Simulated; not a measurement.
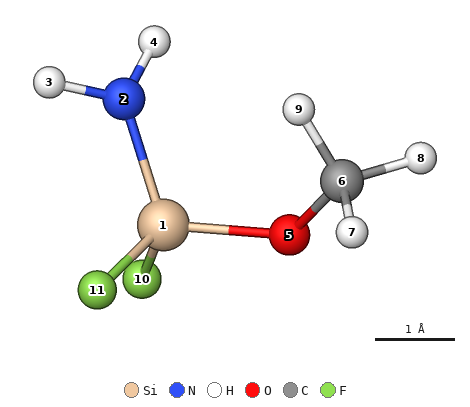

**Figure 1.** The input geometry (ball-and-stick view, seen at a tilt; atoms are numbered from 1 in the order of the input). Bond lengths as drawn: C–H 1.11 Å, C–O 1.41 Å, F–Si 1.59 Å, H–N 1.02 Å, N–Si 1.69 Å and O–Si 1.62 Å.

**CH$_{5}$F$_{2}$NOSi: molecular dynamics (part 1 of 4)**

System: CH$_{5}$F$_{2}$NOSi.
Method: RKS LDA/6-31G*.

One setting was made poor on purpose. It belongs to a series of runs on one base structure; here: dynamics from the start. Figures and captions count atoms from 1; the log counts them from 0 in places.

**Input**
```yaml
crystal:
  periodic: [false, false, false]
  atoms:
    - { symbol: Si, position_ang: [-0.046748, 0.001506, -0.044843] }
    - { symbol: "N", position_ang: [0.300794, -0.220418, 1.596681] }
    - { symbol: H, position_ang: [-0.418864, -0.571326, 2.229712] }
    - { symbol: H, position_ang: [0.979863, 0.374472, 2.072996] }
    - { symbol: O, position_ang: [1.30052, -0.117254, -0.945569] }
    - { symbol: C, position_ang: [2.248489, -1.136025, -0.717713] }
    - { symbol: H, position_ang: [2.064876, -1.996862, -1.390367] }
    - { symbol: H, position_ang: [3.256582, -0.736465, -0.933249] }
    - { symbol: H, position_ang: [2.21973, -1.491576, 0.332956] }
    - { symbol: F, position_ang: [-0.659731, 1.412491, -0.452872] }
    - { symbol: F, position_ang: [-1.158111, -1.081845, -0.406632] }
basis:
  gaussian: { orbitals: "6-31G*" }
hamiltonian:
  xc: lda
md:
  timestep: 0.25
  n_steps: 250
  ensemble: nvt_nose_hoover
  temperature: 500.0
  initial_velocities: maxwell_boltzmann
  seed: 874697
  nose_hoover: { tau: 3.0, chain_length: 1 }
```

Hardware: 4 threads of Arm Neoverse V1, 24 GiB of memory available, shared host.

Command:
```bash
dft run input.yaml --threads 4 --pin off --max-ram 5120MiB --backend cpu --events-out ev --progress --plain --runs-dir out
```

**Output**
```
Engine: dft, aarch64-unknown-linux-gnu
Functional definition: SPW92
  exchange = slater_x
  correlation = pw_c
1164 factors; their error is unknown
mean field evaluation 1: about -17855.3924 eV, gradient 8.4e1 eV
mean field evaluation 2: about -17828.3860 eV, gradient 1.4e2 eV
mean field evaluation 4: about -17868.2153 eV, gradient 9.4e0 eV
mean field evaluation 8: about -17868.3587 eV, gradient 2.3e-1 eV
mean field evaluation 16: about -17868.2809 eV, gradient 4.4e-4 eV
mean field -17868.28085942 eV, -656.6472100279 hartree, gradient 2.2e-5 eV, S^2 0.000000; 0 other end points of the search recorded, 0 dependent functions left out
the calculation of the forces begins
reference -17868.28089155 eV, -656.6472112085 hartree; 29, 29 occupied and 75, 75 virtual orbitals, 1164 factors
md step     0: t =     0.00 fs  T =   500.0 K  F+E_penalty+E_count = -17868.28085942 eV  E_kin = 0.581670 eV  conserved = -17867.69918943 eV  (29 SCF iters)
these checks for a lower state are left out or cut short: starts, cluster_reference, orbital_swaps, neighbouring_geometries, increment
1164 factors; their error is unknown
mean field -17868.27809528 eV, -656.6471084478 hartree, gradient 7.1e-6 eV, S^2 0.000000; 0 other end points of the search recorded, 0 dependent functions left out
the calculation of the forces begins
reference -17868.27812740 eV, -656.6471096279 hartree; 29, 29 occupied and 75, 75 virtual orbitals, 1164 factors
md step     1: t =     0.25 fs  T =   497.6 K  F+E_penalty+E_count = -17868.27809528 eV  E_kin = 0.578923 eV  conserved = -17867.69917742 eV  (31 SCF iters)
[... from here on the SCF iterations and repeated set-up lines of each step are left out, up to the last step ...]
md step     2: t =     0.50 fs  T =   490.6 K  F+E_penalty+E_count = -17868.26983483 eV  E_kin = 0.570751 eV  conserved = -17867.69914058 eV  (32 SCF iters)
md step     3: t =     0.75 fs  T =   479.5 K  F+E_penalty+E_count = -17868.25666555 eV  E_kin = 0.557845 eV  conserved = -17867.69908262 eV  (32 SCF iters)
md step     4: t =     1.00 fs  T =   465.3 K  F+E_penalty+E_count = -17868.23950888 eV  E_kin = 0.541280 eV  conserved = -17867.69900863 eV  (31 SCF iters)
md step     5: t =     1.25 fs  T =   449.1 K  F+E_penalty+E_count = -17868.21953650 eV  E_kin = 0.522408 eV  conserved = -17867.69892465 eV  (32 SCF iters)
md step     6: t =     1.50 fs  T =   432.1 K  F+E_penalty+E_count = -17868.19806838 eV  E_kin = 0.502732 eV  conserved = -17867.69883795 eV  (31 SCF iters)
md step     7: t =     1.75 fs  T =   415.8 K  F+E_penalty+E_count = -17868.17645905 eV  E_kin = 0.483773 eV  conserved = -17867.69875591 eV  (31 SCF iters)
md step     8: t =     2.00 fs  T =   401.4 K  F+E_penalty+E_count = -17868.15598296 eV  E_kin = 0.466950 eV  conserved = -17867.69868573 eV  (30 SCF iters)
md step     9: t =     2.25 fs  T =   389.8 K  F+E_penalty+E_count = -17868.13772622 eV  E_kin = 0.453470 eV  conserved = -17867.69863329 eV  (30 SCF iters)
md step    10: t =     2.50 fs  T =   381.9 K  F+E_penalty+E_count = -17868.12249639 eV  E_kin = 0.444248 eV  conserved = -17867.69860350 eV  (31 SCF iters)
md step    11: t =     2.75 fs  T =   378.1 K  F+E_penalty+E_count = -17868.11075353 eV  E_kin = 0.439843 eV  conserved = -17867.69859785 eV  (31 SCF iters)
md step    12: t =     3.00 fs  T =   378.6 K  F+E_penalty+E_count = -17868.10257668 eV  E_kin = 0.440434 eV  conserved = -17867.69861678 eV  (31 SCF iters)
md step    13: t =     3.25 fs  T =   383.2 K  F+E_penalty+E_count = -17868.09765954 eV  E_kin = 0.445812 eV  conserved = -17867.69865766 eV  (30 SCF iters)
md step    14: t =     3.50 fs  T =   391.5 K  F+E_penalty+E_count = -17868.09534270 eV  E_kin = 0.455406 eV  conserved = -17867.69871526 eV  (30 SCF iters)
md step    15: t =     3.75 fs  T =   402.6 K  F+E_penalty+E_count = -17868.09467800 eV  E_kin = 0.468330 eV  conserved = -17867.69878365 eV  (29 SCF iters)
md step    16: t =     4.00 fs  T =   415.6 K  F+E_penalty+E_count = -17868.09451529 eV  E_kin = 0.483452 eV  conserved = -17867.69885509 eV  (30 SCF iters)
md step    17: t =     4.25 fs  T =   429.4 K  F+E_penalty+E_count = -17868.09361031 eV  E_kin = 0.499491 eV  conserved = -17867.69892188 eV  (30 SCF iters)
md step    18: t =     4.50 fs  T =   442.8 K  F+E_penalty+E_count = -17868.09074073 eV  E_kin = 0.515122 eV  conserved = -17867.69897619 eV  (30 SCF iters)
md step    19: t =     4.75 fs  T =   454.8 K  F+E_penalty+E_count = -17868.08482595 eV  E_kin = 0.529102 eV  conserved = -17867.69901159 eV  (29 SCF iters)
md step    20: t =     5.00 fs  T =   464.5 K  F+E_penalty+E_count = -17868.07503865 eV  E_kin = 0.540391 eV  conserved = -17867.69902267 eV  (29 SCF iters)
md step    21: t =     5.25 fs  T =   471.3 K  F+E_penalty+E_count = -17868.06090232 eV  E_kin = 0.548281 eV  conserved = -17867.69900565 eV  (29 SCF iters)
md step    22: t =     5.50 fs  T =   474.9 K  F+E_penalty+E_count = -17868.04236477 eV  E_kin = 0.552489 eV  conserved = -17867.69895969 eV  (29 SCF iters)
md step    23: t =     5.75 fs  T =   475.5 K  F+E_penalty+E_count = -17868.01983527 eV  E_kin = 0.553225 eV  conserved = -17867.69888619 eV  (30 SCF iters)
md step    24: t =     6.00 fs  T =   473.8 K  F+E_penalty+E_count = -17867.99417963 eV  E_kin = 0.551212 eV  conserved = -17867.69878963 eV  (28 SCF iters)
md step    25: t =     6.25 fs  T =   470.7 K  F+E_penalty+E_count = -17867.96666459 eV  E_kin = 0.547636 eV  conserved = -17867.69867780 eV  (28 SCF iters)
md step    26: t =     6.50 fs  T =   467.7 K  F+E_penalty+E_count = -17867.93884987 eV  E_kin = 0.544055 eV  conserved = -17867.69856063 eV  (29 SCF iters)
md step    27: t =     6.75 fs  T =   466.1 K  F+E_penalty+E_count = -17867.91243762 eV  E_kin = 0.542233 eV  conserved = -17867.69845083 eV  (29 SCF iters)
md step    28: t =     7.00 fs  T =   467.6 K  F+E_penalty+E_count = -17867.88908827 eV  E_kin = 0.543957 eV  conserved = -17867.69835973 eV  (28 SCF iters)
md step    29: t =     7.25 fs  T =   473.5 K  F+E_penalty+E_count = -17867.87023470 eV  E_kin = 0.550831 eV  conserved = -17867.69829741 eV  (29 SCF iters)
md step    30: t =     7.50 fs  T =   484.9 K  F+E_penalty+E_count = -17867.85691508 eV  E_kin = 0.564074 eV  conserved = -17867.69827028 eV  (29 SCF iters)
md step    31: t =     7.75 fs  T =   502.3 K  F+E_penalty+E_count = -17867.84965346 eV  E_kin = 0.584365 eV  conserved = -17867.69827970 eV  (29 SCF iters)
md step    32: t =     8.00 fs  T =   525.8 K  F+E_penalty+E_count = -17867.84840749 eV  E_kin = 0.611730 eV  conserved = -17867.69832245 eV  (29 SCF iters)
md step    33: t =     8.25 fs  T =   554.9 K  F+E_penalty+E_count = -17867.85258811 eV  E_kin = 0.645496 eV  conserved = -17867.69839077 eV  (29 SCF iters)
md step    34: t =     8.50 fs  T =   588.2 K  F+E_penalty+E_count = -17867.86114845 eV  E_kin = 0.684313 eV  conserved = -17867.69847488 eV  (29 SCF iters)
md step    35: t =     8.75 fs  T =   624.3 K  F+E_penalty+E_count = -17867.87272057 eV  E_kin = 0.726244 eV  conserved = -17867.69856358 eV  (29 SCF iters)
md step    36: t =     9.00 fs  T =   661.0 K  F+E_penalty+E_count = -17867.88578067 eV  E_kin = 0.768910 eV  conserved = -17867.69864707 eV  (29 SCF iters)
md step    37: t =     9.25 fs  T =   696.0 K  F+E_penalty+E_count = -17867.89881323 eV  E_kin = 0.809695 eV  conserved = -17867.69871797 eV  (28 SCF iters)
md step    38: t =     9.50 fs  T =   727.2 K  F+E_penalty+E_count = -17867.91045387 eV  E_kin = 0.845965 eV  conserved = -17867.69877163 eV  (29 SCF iters)
md step    39: t =     9.75 fs  T =   752.4 K  F+E_penalty+E_count = -17867.91959686 eV  E_kin = 0.875322 eV  conserved = -17867.69880640 eV  (28 SCF iters)
md step    40: t =    10.00 fs  T =   770.0 K  F+E_penalty+E_count = -17867.92546007 eV  E_kin = 0.895816 eV  conserved = -17867.69882290 eV  (29 SCF iters)
md step    41: t =    10.25 fs  T =   778.9 K  F+E_penalty+E_count = -17867.92760962 eV  E_kin = 0.906135 eV  conserved = -17867.69882308 eV  (30 SCF iters)
md step    42: t =    10.50 fs  T =   778.5 K  F+E_penalty+E_count = -17867.92595209 eV  E_kin = 0.905713 eV  conserved = -17867.69880973 eV  (31 SCF iters)
md step    43: t =    10.75 fs  T =   769.1 K  F+E_penalty+E_count = -17867.92070278 eV  E_kin = 0.894763 eV  conserved = -17867.69878534 eV  (30 SCF iters)
md step    44: t =    11.00 fs  T =   751.5 K  F+E_penalty+E_count = -17867.91234162 eV  E_kin = 0.874221 eV  conserved = -17867.69875185 eV  (30 SCF iters)
md step    45: t =    11.25 fs  T =   726.9 K  F+E_penalty+E_count = -17867.90156361 eV  E_kin = 0.845620 eV  conserved = -17867.69871124 eV  (31 SCF iters)
md step    46: t =    11.50 fs  T =   697.1 K  F+E_penalty+E_count = -17867.88922582 eV  E_kin = 0.810915 eV  conserved = -17867.69866558 eV  (31 SCF iters)
md step    47: t =    11.75 fs  T =   663.8 K  F+E_penalty+E_count = -17867.87629027 eV  E_kin = 0.772283 eV  conserved = -17867.69861614 eV  (32 SCF iters)
md step    48: t =    12.00 fs  T =   629.2 K  F+E_penalty+E_count = -17867.86376474 eV  E_kin = 0.731925 eV  conserved = -17867.69856638 eV  (32 SCF iters)
md step    49: t =    12.25 fs  T =   594.7 K  F+E_penalty+E_count = -17867.85263063 eV  E_kin = 0.691890 eV  conserved = -17867.69852054 eV  (31 SCF iters)
md step    50: t =    12.50 fs  T =   562.1 K  F+E_penalty+E_count = -17867.84376351 eV  E_kin = 0.653922 eV  conserved = -17867.69848372 eV  (31 SCF iters)
md step    51: t =    12.75 fs  T =   532.4 K  F+E_penalty+E_count = -17867.83784897 eV  E_kin = 0.619357 eV  conserved = -17867.69846152 eV  (32 SCF iters)
md step    52: t =    13.00 fs  T =   506.3 K  F+E_penalty+E_count = -17867.83530270 eV  E_kin = 0.589050 eV  conserved = -17867.69845891 eV  (33 SCF iters)
md step    53: t =    13.25 fs  T =   484.3 K  F+E_penalty+E_count = -17867.83620891 eV  E_kin = 0.563350 eV  conserved = -17867.69847905 eV  (33 SCF iters)
md step    54: t =    13.50 fs  T =   466.0 K  F+E_penalty+E_count = -17867.84029154 eV  E_kin = 0.542119 eV  conserved = -17867.69852248 eV  (33 SCF iters)
md step    55: t =    13.75 fs  T =   451.1 K  F+E_penalty+E_count = -17867.84692924 eV  E_kin = 0.524803 eV  conserved = -17867.69858617 eV  (33 SCF iters)
md step    56: t =    14.00 fs  T =   438.8 K  F+E_penalty+E_count = -17867.85521967 eV  E_kin = 0.510532 eV  conserved = -17867.69866346 eV  (33 SCF iters)
md step    57: t =    14.25 fs  T =   428.3 K  F+E_penalty+E_count = -17867.86408989 eV  E_kin = 0.498266 eV  conserved = -17867.69874575 eV  (28 SCF iters)
md step    58: t =    14.50 fs  T =   418.6 K  F+E_penalty+E_count = -17867.87243540 eV  E_kin = 0.486953 eV  conserved = -17867.69882253 eV  (32 SCF iters)
md step    59: t =    14.75 fs  T =   408.9 K  F+E_penalty+E_count = -17867.87927142 eV  E_kin = 0.475684 eV  conserved = -17867.69888413 eV  (32 SCF iters)
md step    60: t =    15.00 fs  T =   398.7 K  F+E_penalty+E_count = -17867.88386777 eV  E_kin = 0.463821 eV  conserved = -17867.69892314 eV  (31 SCF iters)
md step    61: t =    15.25 fs  T =   387.7 K  F+E_penalty+E_count = -17867.88584512 eV  E_kin = 0.451085 eV  conserved = -17867.69893549 eV  (32 SCF iters)
md step    62: t =    15.50 fs  T =   376.1 K  F+E_penalty+E_count = -17867.88521633 eV  E_kin = 0.437576 eV  conserved = -17867.69892205 eV  (31 SCF iters)
md step    63: t =    15.75 fs  T =   364.2 K  F+E_penalty+E_count = -17867.88236254 eV  E_kin = 0.423742 eV  conserved = -17867.69888746 eV  (31 SCF iters)
md step    64: t =    16.00 fs  T =   352.7 K  F+E_penalty+E_count = -17867.87795123 eV  E_kin = 0.410284 eV  conserved = -17867.69883968 eV  (32 SCF iters)
md step    65: t =    16.25 fs  T =   342.1 K  F+E_penalty+E_count = -17867.87280987 eV  E_kin = 0.398032 eV  conserved = -17867.69878860 eV  (32 SCF iters)
md step    66: t =    16.50 fs  T =   333.4 K  F+E_penalty+E_count = -17867.86777863 eV  E_kin = 0.387804 eV  conserved = -17867.69874387 eV  (31 SCF iters)
md step    67: t =    16.75 fs  T =   326.9 K  F+E_penalty+E_count = -17867.86357024 eV  E_kin = 0.380279 eV  conserved = -17867.69871335 eV  (32 SCF iters)
md step    68: t =    17.00 fs  T =   323.1 K  F+E_penalty+E_count = -17867.86066100 eV  E_kin = 0.375902 eV  conserved = -17867.69870119 eV  (32 SCF iters)
md step    69: t =    17.25 fs  T =   322.2 K  F+E_penalty+E_count = -17867.85923277 eV  E_kin = 0.374841 eV  conserved = -17867.69870772 eV  (32 SCF iters)
md step    70: t =    17.50 fs  T =   324.1 K  F+E_penalty+E_count = -17867.85917128 eV  E_kin = 0.376985 eV  conserved = -17867.69872951 eV  (33 SCF iters)
md step    71: t =    17.75 fs  T =   328.4 K  F+E_penalty+E_count = -17867.86011740 eV  E_kin = 0.382002 eV  conserved = -17867.69876076 eV  (32 SCF iters)
md step    72: t =    18.00 fs  T =   334.7 K  F+E_penalty+E_count = -17867.86155415 eV  E_kin = 0.389413 eV  conserved = -17867.69879331 eV  (32 SCF iters)
md step    73: t =    18.25 fs  T =   342.7 K  F+E_penalty+E_count = -17867.86291484 eV  E_kin = 0.398689 eV  conserved = -17867.69882065 eV  (32 SCF iters)
md step    74: t =    18.50 fs  T =   351.9 K  F+E_penalty+E_count = -17867.86368278 eV  E_kin = 0.409349 eV  conserved = -17867.69883741 eV  (32 SCF iters)
md step    75: t =    18.75 fs  T =   361.9 K  F+E_penalty+E_count = -17867.86347183 eV  E_kin = 0.421023 eV  conserved = -17867.69884095 eV  (30 SCF iters)
md step    76: t =    19.00 fs  T =   372.6 K  F+E_penalty+E_count = -17867.86207279 eV  E_kin = 0.433507 eV  conserved = -17867.69883095 eV  (33 SCF iters)
md step    77: t =    19.25 fs  T =   384.0 K  F+E_penalty+E_count = -17867.85946480 eV  E_kin = 0.446768 eV  conserved = -17867.69880926 eV  (33 SCF iters)
md step    78: t =    19.50 fs  T =   396.2 K  F+E_penalty+E_count = -17867.85579423 eV  E_kin = 0.460930 eV  conserved = -17867.69877951 eV  (33 SCF iters)
md step    79: t =    19.75 fs  T =   409.4 K  F+E_penalty+E_count = -17867.85132893 eV  E_kin = 0.476227 eV  conserved = -17867.69874589 eV  (33 SCF iters)
md step    80: t =    20.00 fs  T =   423.7 K  F+E_penalty+E_count = -17867.84639938 eV  E_kin = 0.492953 eV  conserved = -17867.69871301 eV  (33 SCF iters)
md step    81: t =    20.25 fs  T =   439.6 K  F+E_penalty+E_count = -17867.84133488 eV  E_kin = 0.511385 eV  conserved = -17867.69868458 eV  (33 SCF iters)
md step    82: t =    20.50 fs  T =   457.1 K  F+E_penalty+E_count = -17867.83640555 eV  E_kin = 0.531724 eV  conserved = -17867.69866351 eV  (33 SCF iters)
md step    83: t =    20.75 fs  T =   476.2 K  F+E_penalty+E_count = -17867.83177472 eV  E_kin = 0.554029 eV  conserved = -17867.69865196 eV  (33 SCF iters)
md step    84: t =    21.00 fs  T =   497.0 K  F+E_penalty+E_count = -17867.82746394 eV  E_kin = 0.578168 eV  conserved = -17867.69864964 eV  (32 SCF iters)
md step    85: t =    21.25 fs  T =   519.0 K  F+E_penalty+E_count = -17867.82333859 eV  E_kin = 0.603781 eV  conserved = -17867.69865656 eV  (32 SCF iters)
md step    86: t =    21.50 fs  T =   541.8 K  F+E_penalty+E_count = -17867.81910637 eV  E_kin = 0.630264 eV  conserved = -17867.69867131 eV  (30 SCF iters)
md step    87: t =    21.75 fs  T =   564.6 K  F+E_penalty+E_count = -17867.81433506 eV  E_kin = 0.656777 eV  conserved = -17867.69869135 eV  (32 SCF iters)
md step    88: t =    22.00 fs  T =   586.5 K  F+E_penalty+E_count = -17867.80848763 eV  E_kin = 0.682279 eV  conserved = -17867.69871334 eV  (32 SCF iters)
md step    89: t =    22.25 fs  T =   606.5 K  F+E_penalty+E_count = -17867.80097383 eV  E_kin = 0.705598 eV  conserved = -17867.69873421 eV  (32 SCF iters)
md step    90: t =    22.50 fs  T =   623.7 K  F+E_penalty+E_count = -17867.79121222 eV  E_kin = 0.725528 eV  conserved = -17867.69874996 eV  (32 SCF iters)
md step    91: t =    22.75 fs  T =   636.9 K  F+E_penalty+E_count = -17867.77870163 eV  E_kin = 0.740944 eV  conserved = -17867.69875672 eV  (32 SCF iters)
md step    92: t =    23.00 fs  T =   645.5 K  F+E_penalty+E_count = -17867.76309142 eV  E_kin = 0.750931 eV  conserved = -17867.69875191 eV  (31 SCF iters)
md step    93: t =    23.25 fs  T =   648.9 K  F+E_penalty+E_count = -17867.74423861 eV  E_kin = 0.754899 eV  conserved = -17867.69873370 eV  (32 SCF iters)
md step    94: t =    23.50 fs  T =   647.0 K  F+E_penalty+E_count = -17867.72224498 eV  E_kin = 0.752662 eV  conserved = -17867.69870189 eV  (30 SCF iters)
md step    95: t =    23.75 fs  T =   639.9 K  F+E_penalty+E_count = -17867.69746573 eV  E_kin = 0.744469 eV  conserved = -17867.69865868 eV  (32 SCF iters)
md step    96: t =    24.00 fs  T =   628.4 K  F+E_penalty+E_count = -17867.67048582 eV  E_kin = 0.730987 eV  conserved = -17867.69860636 eV  (32 SCF iters)
md step    97: t =    24.25 fs  T =   613.1 K  F+E_penalty+E_count = -17867.64207593 eV  E_kin = 0.713228 eV  conserved = -17867.69854815 eV  (32 SCF iters)
md step    98: t =    24.50 fs  T =   595.2 K  F+E_penalty+E_count = -17867.61313332 eV  E_kin = 0.692452 eV  conserved = -17867.69848716 eV  (32 SCF iters)
md step    99: t =    24.75 fs  T =   576.0 K  F+E_penalty+E_count = -17867.58462118 eV  E_kin = 0.670055 eV  conserved = -17867.69842620 eV  (32 SCF iters)
md step   100: t =    25.00 fs  T =   556.6 K  F+E_penalty+E_count = -17867.55751150 eV  E_kin = 0.647464 eV  conserved = -17867.69836824 eV  (32 SCF iters)
md step   101: t =    25.25 fs  T =   538.1 K  F+E_penalty+E_count = -17867.53272783 eV  E_kin = 0.626039 eV  conserved = -17867.69831582 eV  (32 SCF iters)
md step   102: t =    25.50 fs  T =   521.8 K  F+E_penalty+E_count = -17867.51108501 eV  E_kin = 0.606979 eV  conserved = -17867.69827455 eV  (32 SCF iters)
md step   103: t =    25.75 fs  T =   508.2 K  F+E_penalty+E_count = -17867.49320845 eV  E_kin = 0.591228 eV  conserved = -17867.69825006 eV  (32 SCF iters)
md step   104: t =    26.00 fs  T =   498.0 K  F+E_penalty+E_count = -17867.47944369 eV  E_kin = 0.579375 eV  conserved = -17867.69824844 eV  (32 SCF iters)
md step   105: t =    26.25 fs  T =   491.3 K  F+E_penalty+E_count = -17867.46976476 eV  E_kin = 0.571574 eV  conserved = -17867.69827407 eV  (32 SCF iters)
md step   106: t =    26.50 fs  T =   487.8 K  F+E_penalty+E_count = -17867.46370910 eV  E_kin = 0.567478 eV  conserved = -17867.69832791 eV  (32 SCF iters)
md step   107: t =    26.75 fs  T =   486.7 K  F+E_penalty+E_count = -17867.46036692 eV  E_kin = 0.566250 eV  conserved = -17867.69840609 eV  (31 SCF iters)
md step   108: t =    27.00 fs  T =   487.1 K  F+E_penalty+E_count = -17867.45844499 eV  E_kin = 0.566631 eV  conserved = -17867.69849975 eV  (31 SCF iters)
md step   109: t =    27.25 fs  T =   487.5 K  F+E_penalty+E_count = -17867.45640566 eV  E_kin = 0.567098 eV  conserved = -17867.69859549 eV  (32 SCF iters)
md step   110: t =    27.50 fs  T =   486.6 K  F+E_penalty+E_count = -17867.45266636 eV  E_kin = 0.566074 eV  conserved = -17867.69868039 eV  (31 SCF iters)
md step   111: t =    27.75 fs  T =   483.2 K  F+E_penalty+E_count = -17867.44581479 eV  E_kin = 0.562164 eV  conserved = -17867.69874111 eV  (32 SCF iters)
md step   112: t =    28.00 fs  T =   476.5 K  F+E_penalty+E_count = -17867.43481124 eV  E_kin = 0.554372 eV  conserved = -17867.69876823 eV  (31 SCF iters)
md step   113: t =    28.25 fs  T =   466.1 K  F+E_penalty+E_count = -17867.41913512 eV  E_kin = 0.542251 eV  conserved = -17867.69875714 eV  (30 SCF iters)
md step   114: t =    28.50 fs  T =   452.1 K  F+E_penalty+E_count = -17867.39885726 eV  E_kin = 0.525982 eV  conserved = -17867.69870841 eV  (32 SCF iters)
md step   115: t =    28.75 fs  T =   435.3 K  F+E_penalty+E_count = -17867.37463287 eV  E_kin = 0.506356 eV  conserved = -17867.69862715 eV  (32 SCF iters)
md step   116: t =    29.00 fs  T =   416.6 K  F+E_penalty+E_count = -17867.34762457 eV  E_kin = 0.484682 eV  conserved = -17867.69852180 eV  (31 SCF iters)
md step   117: t =    29.25 fs  T =   397.7 K  F+E_penalty+E_count = -17867.31937391 eV  E_kin = 0.462644 eV  conserved = -17867.69840265 eV  (32 SCF iters)
md step   118: t =    29.50 fs  T =   380.1 K  F+E_penalty+E_count = -17867.29164434 eV  E_kin = 0.442138 eV  conserved = -17867.69828092 eV  (32 SCF iters)
md step   119: t =    29.75 fs  T =   365.4 K  F+E_penalty+E_count = -17867.26625463 eV  E_kin = 0.425109 eV  conserved = -17867.69816722 eV  (31 SCF iters)
```

Timing: the LDA/6-31G* dynamics run behind this (11 atoms in its input) took 3.1 min of wall time on 4 threads of Arm Neoverse V1. The machine was shared with other jobs. The program was a development build.
